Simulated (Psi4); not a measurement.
# Excited-state calculation of C$_{3}$H$_{4}$O (part 1 of 2)

The run: excited-state calculation of C$_{3}$H$_{4}$O, SMILES O=C1CC1. Method and program: EOM-CCSD/cc-pVDZ, RHF (Psi4 1.11).

The geometry comes from this level: PBE0-D4/def2-TZVP.

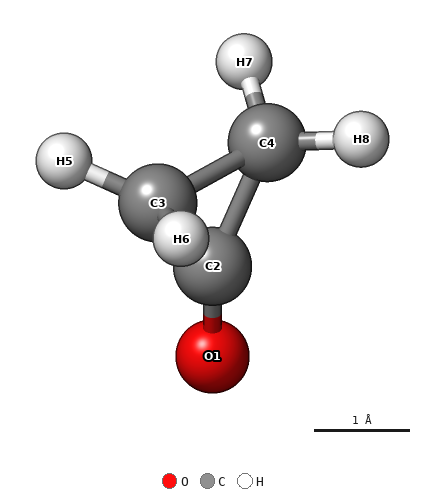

Figure 1. The structure (ball-and-stick view, seen at an oblique angle; atoms are numbered from 1 in the order of the input). Bond lengths as drawn: C–C 1.46 to 1.56 Å, C–H 1.09 Å and C–O 1.19 Å.

**Results in brief**

- outcome: converged
- total energy: −191.350215 hartree
- SCF energy: −190.740817 hartree
- MP2 energy: −191.320649 hartree
- CCSD energy: −191.350215 hartree
- basis functions: 76
- T1 diagnostic: 0.014
- HOMO of the SCF reference: −10.45 eV
- LUMO of the SCF reference: 3.60 eV
- hardware: 1 thread of Intel Xeon @ 2.70GHz, 189 GiB of memory available, shared host
- wall time: 24 s
- peak memory: 0.51 GiB

**Input file (input.inp)**
```
memory 1600 MB

molecule {
  0 1
  O     -3.52690925     0.96132258     1.63342257
  C     -1.54494559     0.42108767     0.71554480
  C      1.00350126     1.22529842     0.01991771
  C      0.02118383    -1.50459994    -0.49450353
  H      1.23971703     2.47000433    -1.59241551
  H      2.39989549     1.46937545     1.50155748
  H     -0.37643344    -2.02094871    -2.43871046
  H      0.78395288    -3.02153979     0.65518694
  units au
  symmetry c1
}

set basis cc-pVDZ
set puream true
set scf_type pk
set num_frozen_docc 4
set roots_per_irrep [1]

energy_value, wavefunction = energy("eom-ccsd", return_wfn=True)
```

Launch command:
```bash
psi4 -i input.inp -o input.out -n 1
```

**Log**
```
Psi4 1.11 release

   => Loading Basis Set <=

    Name: CC-PVDZ
    Role: ORBITAL
    Keyword: BASIS

         ---------------------------------------------------------
                                   SCF
                              RHF Reference
                        1 Threads,   1525 MiB Core
         ---------------------------------------------------------

  ==> Geometry <==

    Molecular point group: c1
    Full point group: C1

    Geometry (in Bohr), charge = 0, multiplicity = 1:

       Center              X                  Y                   Z               Mass
    ------------   -----------------  -----------------  -----------------  -----------------
         O           -2.481381943012     0.676349449487     1.149204355713    15.994914619570
         C           -0.499418283012     0.136114539487     0.231326585713    12.000000000000
         C            2.049028566988     0.940325289487    -0.464300504287    12.000000000000
         C            1.066711136988    -1.789573070513    -0.978721744287    12.000000000000
         H            2.285244336988     2.185031199487    -2.076633724287     1.007825032230
         H            3.445422796988     1.184402319487     1.017339265713     1.007825032230
         H            0.669093866988    -2.305921840513    -2.922928674287     1.007825032230
         H            1.829480186988    -3.306512920513     0.170968725713     1.007825032230

  Running in c1 symmetry.

  Rotational constants: A =      0.68576  B =      0.25098  C =      0.19828 [cm^-1]
  Rotational constants: A =  20558.66302  B =   7524.31463  C =   5944.21300 [MHz]
  Nuclear repulsion =  109.322715398731546

  Charge       = 0
  Multiplicity = 1
  Electrons    = 30
  Nalpha       = 15
  Nbeta        = 15

  ==> Algorithm <==

  SCF Algorithm Type is PK.
  DIIS enabled.
  MOM disabled.
  Fractional occupation disabled.
  Guess Type is SAD.
  Energy threshold   = 1.00e-08
  Density threshold  = 1.00e-08
  Integral threshold = 1.00e-12

  ==> Primary Basis <==

  Basis Set: CC-PVDZ
    Blend: CC-PVDZ
    Number of shells: 36
    Number of basis functions: 76
    Number of Cartesian functions: 80
    Spherical Harmonics?: true
    Max angular momentum: 2

  ==> Integral Setup <==

  Using in-core PK algorithm.
   Calculation information:
      Number of atoms:                   8
      Number of AO shells:              36
      Number of primitives:            108
      Number of atomic orbitals:        80
      Number of basis functions:        76

      Integral cutoff                 1.00e-12
      Number of threads:                 1

  Performing in-core PK
  Using 8564402 doubles for integral storage.
  We computed 221745 shell quartets total.
  Whereas there are 222111 unique shell quartets.

  ==> DiskJK: Disk-Based J/K Matrices <==

    J tasked:                  Yes
    K tasked:                  Yes
    wK tasked:                  No
    Memory [MiB]:             1144
    Schwarz Cutoff:          1E-12

  Minimum eigenvalue in the overlap matrix is 4.1032262963E-03.
  Reciprocal condition number of the overlap matrix is 7.4388661287E-04.
    Using symmetric orthogonalization.

  ==> Pre-Iterations <==

  SCF Guess: Superposition of Atomic Densities via on-the-fly atomic UHF (no occupation information).

   -------------------------
    Irrep   Nso     Nmo
   -------------------------
     A         76      76
   -------------------------
    Total      76      76
   -------------------------

  ==> Iterations <==

                        Total Energy        Delta E     RMS |[F,P]|

   @RHF iter SAD:  -190.19809691914401   -1.90198e+02   0.00000e+00
   @RHF iter   1:  -190.64151511977838   -4.43418e-01   5.64027e-03 ADIIS/DIIS
   @RHF iter   2:  -190.71332124637388   -7.18061e-02   3.48201e-03 ADIIS/DIIS
   @RHF iter   3:  -190.73823759969554   -2.49164e-02   7.22802e-04 ADIIS/DIIS
   @RHF iter   4:  -190.74034791803845   -2.11032e-03   2.88737e-04 ADIIS/DIIS
   @RHF iter   5:  -190.74076455925959   -4.16641e-04   6.93275e-05 DIIS
   @RHF iter   6:  -190.74081063964471   -4.60804e-05   2.69432e-05 DIIS
   @RHF iter   7:  -190.74081614934164   -5.50970e-06   9.84590e-06 DIIS
   @RHF iter   8:  -190.74081680667996   -6.57338e-07   2.40508e-06 DIIS
   @RHF iter   9:  -190.74081684513447   -3.84545e-08   4.67522e-07 DIIS
   @RHF iter  10:  -190.74081684724268   -2.10821e-09   1.22768e-07 DIIS
   @RHF iter  11:  -190.74081684736512   -1.22441e-10   1.53941e-08 DIIS
   @RHF iter  12:  -190.74081684736768   -2.55795e-12   3.01650e-09 DIIS
  Energy and wave function converged.

  ==> Post-Iterations <==

    Orbital Energies [Eh]
    ---------------------

    Doubly Occupied:

       1A    -20.569645     2A    -11.351031     3A    -11.257375
       4A    -11.256888     5A     -1.407168     6A     -1.158859
       7A     -0.863815     8A     -0.757573     9A     -0.675432
      10A     -0.672301    11A     -0.610841    12A     -0.546047
      13A     -0.514905    14A     -0.467143    15A     -0.384048

    Virtual:

      16A      0.132178    17A      0.176914    18A      0.217819
      19A      0.248573    20A      0.282330    21A      0.309831
      22A      0.354451    23A      0.386442    24A      0.448461
      25A      0.559764    26A      0.664788    27A      0.670457
      28A      0.706193    29A      0.737444    30A      0.760675
      31A      0.798388    32A      0.823632    33A      0.826702
      34A      0.856222    35A      0.875494    36A      0.893984
      37A      0.931810    38A      1.048265    39A      1.092061
      40A      1.199251    41A      1.278209    42A      1.288675
      43A      1.345212    44A      1.369599    45A      1.525905
      46A      1.543059    47A      1.585865    48A      1.622518
      49A      1.655382    50A      1.747260    51A      1.800986
      52A      1.826818    53A      1.869058    54A      1.880260
      55A      1.898232    56A      1.926834    57A      2.028027
      58A      2.104643    59A      2.135546    60A      2.183736
      61A      2.278983    62A      2.286487    63A      2.355709
      64A      2.435968    65A      2.445428    66A      2.577984
      67A      2.727471    68A      2.791424    69A      2.887625
      70A      2.975364    71A      3.027087    72A      3.041674
      73A      3.095630    74A      3.645861    75A      3.713318
      76A      3.900245

    Final Occupation by Irrep:
              A
    DOCC [    15 ]
    NA   [    15 ]
    NB   [    15 ]

  @RHF Final Energy:  -190.74081684736768

   => Energetics <=

    Nuclear Repulsion Energy =            109.3227153987315461
    One-Electron Energy =                -475.1409206879829981
    Two-Electron Energy =                 175.0773884418837838
    Total Energy =                       -190.7408168473676824

Computation Completed

Properties will be evaluated at   0.000000,   0.000000,   0.000000 [a0]

Properties computed using the SCF density matrix

 Multipole Moments:

 ------------------------------------------------------------------------------------
     Multipole            Electronic (a.u.)      Nuclear  (a.u.)        Total (a.u.)
 ------------------------------------------------------------------------------------

 L = 1.  Multiply by 2.5417464519 to convert [e a0] to [Debye]
 Dipole X            :         -3.0034628            4.0761142            1.0726514
 Dipole Y            :          0.8186287           -1.1110051           -0.2923764
 Dipole Z            :          1.3910226           -1.8877935           -0.4967710
 Magnitude           :                                                    1.2177218

 ------------------------------------------------------------------------------------

	total time  =          3 seconds =       0.05 minutes
 MINTS: Wrapper to libmints.

   Calculation information:
      Number of threads:                 1
      Number of atoms:                   8
      Number of AO shells:              36
      Number of SO shells:              36
      Number of primitives:            108
      Number of atomic orbitals:        80
      Number of basis functions:        76

      Number of irreps:                  1
      Integral cutoff                 1.00e-12
      Number of functions per irrep: [  76 ]

 OEINTS: Overlap, kinetic, potential, dipole, and quadrupole integrals
         stored in file 35.

      Computing two-electron integrals...done
      Computed 4250549 non-zero two-electron integrals.
        Stored in file 33.

	Wfn Parameters:
	--------------------
	Wavefunction         = CCSD
	Number of irreps     = 1
	Number of MOs        = 76
	Number of active MOs = 72
	AO-Basis             = NONE
	Semicanonical        = false
	Reference            = RHF
	Print Level          = 1

	IRREP	# MOs	# FZDC	# DOCC	# SOCC	# VIRT	# FZVR
	-----	-----	------	------	------	------	------
	 A	   76	    4	    11	    0	    61	    0
	Transforming integrals...
	IWL integrals will be deleted.
	(OO|OO)...
	Presorting SO-basis two-electron integrals.
	Sorting File: SO Ints (nn|nn) nbuckets = 1
	Constructing frozen core operators
	Starting first half-transformation.
	Sorting half-transformed integrals.
	First half integral transformation complete.
	Starting second half-transformation.
	Two-electron integral transformation complete.
	(OO|OV)...
	Starting second half-transformation.
	Two-electron integral transformation complete.
	(OO|VV)...
	Starting second half-transformation.
	Two-electron integral transformation complete.
	(OV|OO)...
	Starting first half-transformation.
	Sorting half-transformed integrals.
	First half integral transformation complete.
	Starting second half-transformation.
	Two-electron integral transformation complete.
	(OV|OV)...
	Starting second half-transformation.
	Two-electron integral transformation complete.
	(OV|VV)...
	Starting second half-transformation.
	Two-electron integral transformation complete.
	(VV|OO)...
	Starting first half-transformation.
	Sorting half-transformed integrals.
	First half integral transformation complete.
	Starting second half-transformation.
	Two-electron integral transformation complete.
	(VV|OV)...
	Starting second half-transformation.
	Two-electron integral transformation complete.
	(VV|VV)...
	Starting second half-transformation.
	Two-electron integral transformation complete.
	Frozen core energy     =   -207.11826596411854
```
